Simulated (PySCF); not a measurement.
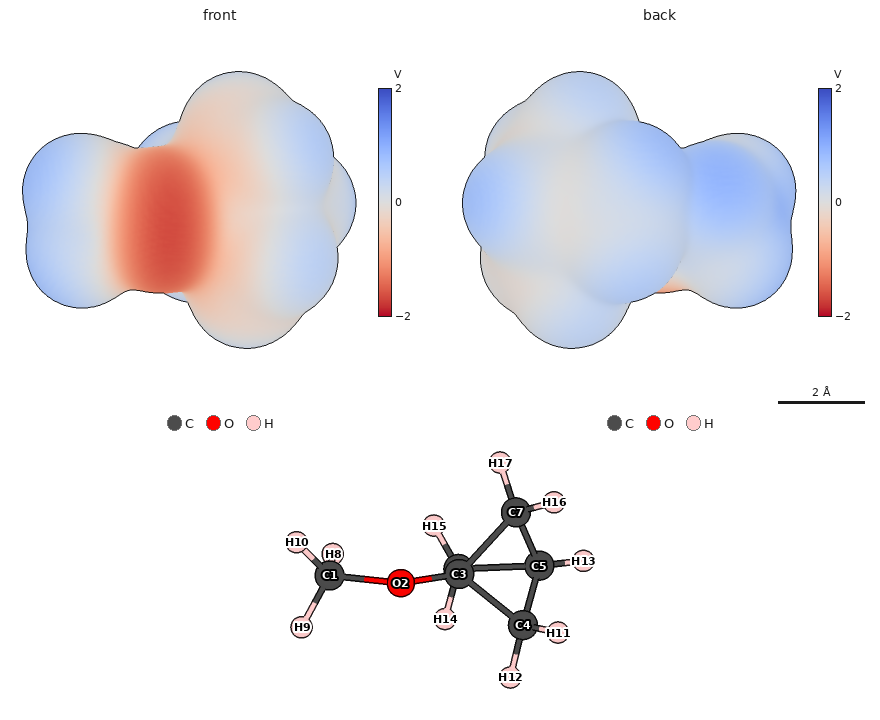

*C₆H₁₀O (SMILES COC12CC(C1)C2). The molecular electrostatic potential painted on the density surface at 0.002 e/bohr³, seen from the front and from behind; the colour scale runs from red (negative) to blue (positive). The bare structure is drawn below in the same view.*

Geometry: GFN2-xTB, MD frame at 250 fs, 300 K.

Level of theory: PBE0/pcSseg-1, SCF density, gas phase, non-relativistic in PySCF 2.14.0.

| atom | x (Å) | y (Å) | z (Å) |
| --- | --- | --- | --- |
| C | 2.0463 | 0.1532 | -0.0891 |
| O | 1.0085 | 0.7287 | 0.7399 |
| C | -0.2897 | 0.3470 | 0.4946 |
| C | -1.4758 | 1.2771 | 0.3061 |
| C | -2.0662 | -0.0996 | 0.1340 |
| C | -0.8125 | -0.4491 | -0.7207 |
| C | -1.2249 | -0.4969 | 1.3993 |
| H | 1.6386 | -0.6734 | -0.7345 |
| H | 2.5256 | 0.9563 | -0.6565 |
| H | 2.8755 | -0.1640 | 0.5523 |
| H | -1.7814 | 1.8926 | 1.1633 |
| H | -1.4510 | 1.8845 | -0.6054 |
| H | -3.0467 | -0.3498 | -0.0667 |
| H | -0.7891 | 0.0967 | -1.6566 |
| H | -0.5418 | -1.4594 | -0.9092 |
| H | -1.6076 | -0.2067 | 2.3412 |
| H | -1.0728 | -1.5533 | 1.3841 |

**Describe the electrostatic potential map.**

The most negative region (about −1.6 V) lies over O2, the most positive (about +0.9 V) over H8. O2 is a likely acceptor of a hydrogen bond.

**What dipole moment does the calculation give?**

Its dipole moment is 1.47 D.

Time and hardware: the PBE0/pcSseg-1 NMR shielding run behind this (17 atoms in its input) needed 18 s of wall time on one thread of Intel Xeon 6975P-C, with a peak memory of 0.76 GiB. The host was shared, so the time is rough.
